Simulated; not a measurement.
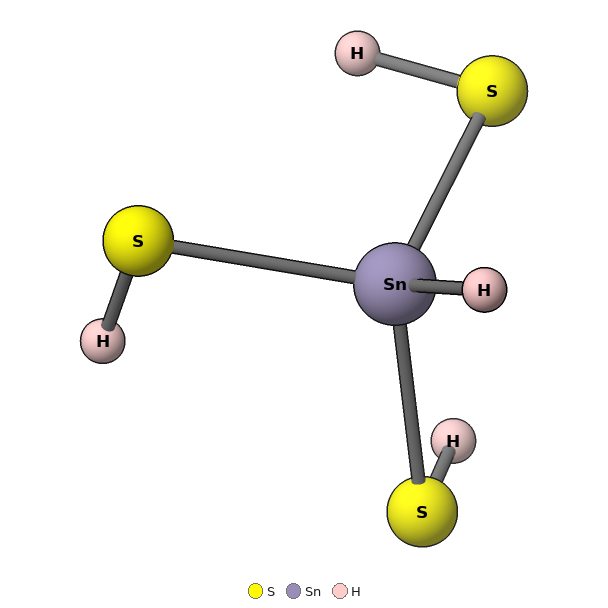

The structure as it stands in the input.

Input file:

```yaml
crystal:
  periodic: [false, false, false]
  atoms:
    - {symbol: S, position_ang: [-0.111040, 1.526705, -1.635834]}
    - {symbol: Sn, position_ang: [-0.128784, 0.510952, 0.537664]}
    - {symbol: S, position_ang: [2.016667, -0.491708, 0.915830]}
    - {symbol: S, position_ang: [-1.800335, -1.209072, 0.559399]}
    - {symbol: H, position_ang: [-0.860165, 0.532789, -2.142696]}
    - {symbol: H, position_ang: [-0.463197, 1.668201, 1.740256]}
    - {symbol: H, position_ang: [2.312841, -0.432618, -0.393693]}
    - {symbol: H, position_ang: [-0.873686, -2.162348, 0.363075]}
basis:
  gaussian: {orbitals: def2-SVP}
hamiltonian: {xc: {name: PBE}}
md: {timestep: 0.5 fs, n_steps: 20, ensemble: nvt_langevin, temperature: 500, initial_velocities: maxwell_boltzmann, friction: 0.01, seed: 375}
```

It was started with:

```sh
dft run in.yaml --threads 4 --pin off --events-out ev --progress --plain --max-ram 10444MiB
```

What the program printed (its end):

```
mean field -38380.10865040 eV, -1410.4429779301 hartree, gradient 6.9e-5 eV, S^2 0.000000; 1 other end points of the search recorded, 0 dependent functions left out
the calculation of the forces begins
reference -38380.10868609 eV, -1410.4429792417 hartree; 37, 37 occupied and 63, 63 virtual orbitals, 1138 factors
md step    19: t =     9.50 fs  T =   353.2 K  F+E_penalty+E_count = -38380.10865040 eV  E_kin = 0.365206 eV  (27 SCF iters)
these checks for a lower state are left out or cut short: starts, cluster_reference, orbital_swaps, neighbouring_geometries, increment
1138 factors; their error is unknown
mean field -38380.11442655 eV, -1410.4431901998 hartree, gradient 6.7e-5 eV, S^2 0.000000; 0 other end points of the search recorded, 0 dependent functions left out
the calculation of the forces begins
reference -38380.11446224 eV, -1410.4431915115 hartree; 37, 37 occupied and 63, 63 virtual orbitals, 1138 factors
1138 factors; their error is unknown
mean field -38380.11442655 eV, -1410.4431901998 hartree, gradient 6.7e-5 eV, S^2 0.000000; 1 other end points of the search recorded, 0 dependent functions left out
the calculation of the forces begins
reference -38380.11446224 eV, -1410.4431915115 hartree; 37, 37 occupied and 63, 63 virtual orbitals, 1138 factors
md step    20: t =    10.00 fs  T =   368.1 K  F+E_penalty+E_count = -38380.11442655 eV  E_kin = 0.380677 eV  (27 SCF iters)
Total energy: -38380.11446224 eV, -1410.4431915115 hartree
Atom 0 at    -0.119725     1.495957    -1.669955 Å, force     0.812338     0.930296    -0.233153 eV/Å
Atom 1 at    -0.129003     0.521957     0.525429 Å, force     0.083260     0.685466     0.873740 eV/Å
Atom 2 at     2.063637    -0.529559     0.970077 Å, force    -0.358956     0.149614    -0.612898 eV/Å
Atom 3 at    -1.828766    -1.209106     0.573723 Å, force     0.385044    -0.444538    -0.163382 eV/Å
Atom 4 at    -0.957695     0.580168    -2.118443 Å, force    -0.740339    -0.836588    -0.446553 eV/Å
Atom 5 at    -0.446372     1.952273     1.527415 Å, force     0.084372    -0.610605    -0.041589 eV/Å
Atom 6 at     2.120889    -0.565712    -0.410808 Å, force     0.262966    -0.078426     0.400895 eV/Å
Atom 7 at    -0.815800    -2.066665     0.161325 Å, force    -0.528685     0.204782     0.222939 eV/Å
Dipole moment:    -0.047620    -0.131123    -0.103141 e Å
```

The run converged.

A run of the calculation behind this (8 atoms in its input) took 23 s (wall time) on 4 threads of Arm Neoverse V1. The host was shared, and the program was a development build.
